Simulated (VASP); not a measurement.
Mg$_{3}$Cl$_{2}$O

```cif
data_structure
_symmetry_space_group_name_H-M 'P 1'
_symmetry_Int_Tables_number 1
_cell_length_a 5.6713
_cell_length_b 5.6713
_cell_length_c 12.2946
_cell_angle_alpha 90.000
_cell_angle_beta 90.000
_cell_angle_gamma 120.000
_cell_volume 342.47
loop_
_atom_site_label
_atom_site_type_symbol
_atom_site_fract_x
_atom_site_fract_y
_atom_site_fract_z
_atom_site_occupancy
Mg1 Mg 0.83333 0.16667 0.16667 1
Mg2 Mg 0.50000 0.50000 0.50000 1
Mg3 Mg 0.16667 0.83333 0.83333 1
Mg4 Mg 0.33333 0.16667 0.16667 1
Mg5 Mg 0.00000 0.50000 0.50000 1
Mg6 Mg 0.66667 0.83333 0.83333 1
Mg7 Mg 0.83333 0.66667 0.16667 1
Mg8 Mg 0.50000 0.00000 0.50000 1
Mg9 Mg 0.16667 0.33333 0.83333 1
Cl1 Cl 0.33333 0.66667 0.29675 1
Cl2 Cl 0.00000 0.00000 0.63008 1
Cl3 Cl 0.66667 0.33333 0.96341 1
Cl4 Cl 0.33333 0.66667 0.03659 1
Cl5 Cl 0.00000 0.00000 0.36992 1
Cl6 Cl 0.66667 0.33333 0.70325 1
O1 O 0.00000 0.00000 0.00000 1
O2 O 0.66667 0.33333 0.33333 1
O3 O 0.33333 0.66667 0.66667 1
```

Space group R-3m; a cell that goes back to a database of computed crystals (as listed there, or changed since), not necessarily the ambient phase; a generated structure, not necessarily the stable one; not relaxed (largest force 0.5 eV/Å); computed pressure about −2 GPa in this cell.

These are results of Kohn-Sham DFT of a periodic cell, PBE, VASP PAW PBE potentials, recommended (VASP), not measurements.

Core electrons are frozen (PAW), and the valence fields are smoothed inside the atomic spheres.

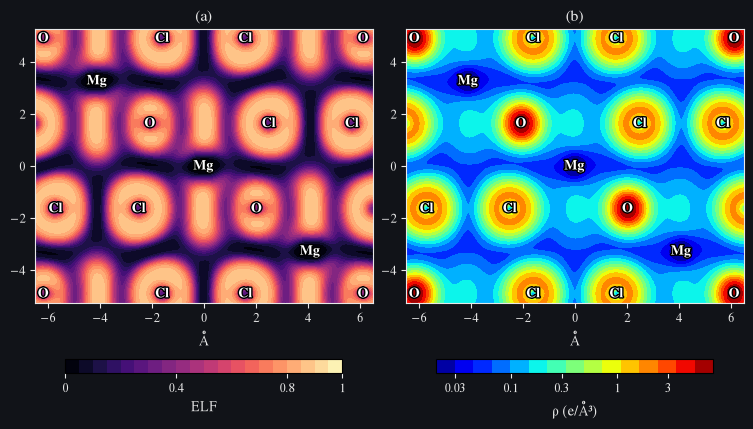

Figure 1. (a) electron localisation function; (b) valence charge density (pseudo) on the (110) plane of the conventional cell.

**What do the fields say about this system?**

Atoms in the plane: Mg, Cl and O. Mg–O (2.62 Å): ρ at the midpoint is about 0.14 e/Å³; the ELF is about 0.35 at the midpoint; a closed-shell, largely ionic contact. Mg–Cl (2.99 Å): ρ is about 0.13 e/Å³ halfway; the ELF is about 0.30 at the midpoint: a closed-shell, largely ionic contact. Between the atoms the lowest density in this plane is 0.05 e/Å³. The ELF has a maximum of about 0.90 in the space between the atoms, on no atom or two-centre bond.

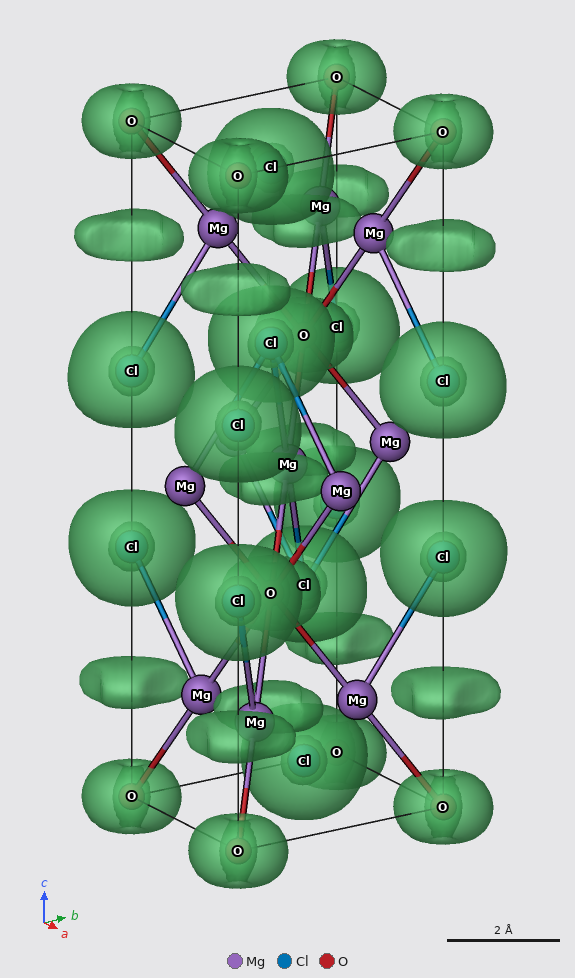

Figure 2. Isosurface of the electron localisation function at 0.75 (green), seen slightly off an axis. Core shells and regions of very low density are left out. Sticks mark near contacts.

**Describe the localisation domains.**

At this value the surface marks out six regions wrapped around Cl (the valence shell of each), three regions wrapped around O (the valence shell of each) and six pockets between the atoms, centred on no nucleus (multi-centre or interstitial), counted in one cell of 18 atoms. Regions shared between cells count once.

The PBE single point behind this (6 atoms in its input) took 38 s (wall time) on one MPI rank of Intel Xeon 6975P-C (Granite Rapids). The command was `mpirun -np 1 vasp_std > vasp.out`. The host was shared with other jobs, which can slow a run.
